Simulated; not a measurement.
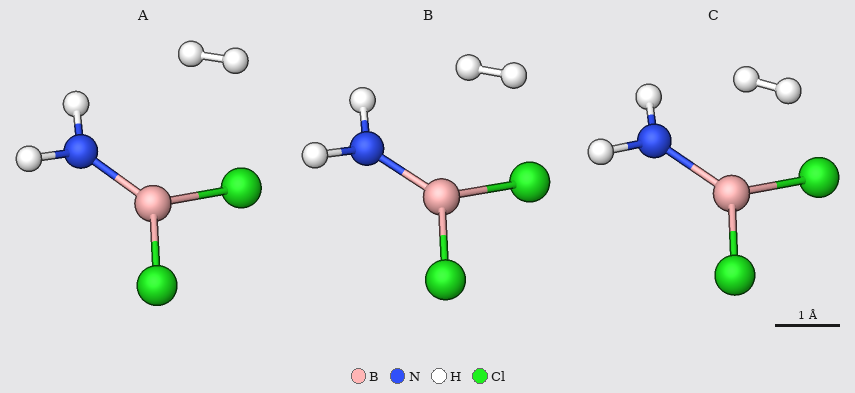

3 geometries from one relaxation of BNH$_{4}$Cl$_{2}$, in shuffled order. The picture is a ball-and-stick view, seen at a tilt.

The run was meant to prepare an end point of a later path (reaction) calculation, from a guessed geometry; whether the relaxed structure still is that end point isn't judged here.

Method: RKS revPBE-D4/def2-SVP. Settings: no spin polarisation; force threshold 0.03 eV/Å; at most 50 steps.

> Order the frames from highest to lowest energy.

C, B, A. They are steps 0, 2, 5, at +8.04 kcal/mol, +1.03 kcal/mol relative to the last. An H atom moves most after the best rigid fit: 0.72 Å. By element the largest moves are H 0.72 Å, B 0.28 Å, Cl 0.27 Å, N 0.22 Å. Near-neighbour distances that change, for instance: B–N 1.473 → 1.401 Å, H–H 0.720 → 0.765 Å, B–Cl 1.772 → 1.778 Å. Over 5 geometry steps the energy falls by 8.04 kcal/mol. Largest force component: 2.3 eV/Å at the start, 0.028 eV/Å at the end. Cost: 8.4 s on 2 threads of Arm Neoverse V2, with other jobs on the host, peak memory 0.11 GiB.

Limits of the set-up: the start holds two separate molecules, 2.2 Å apart at their closest, whose relative position is a soft coordinate.
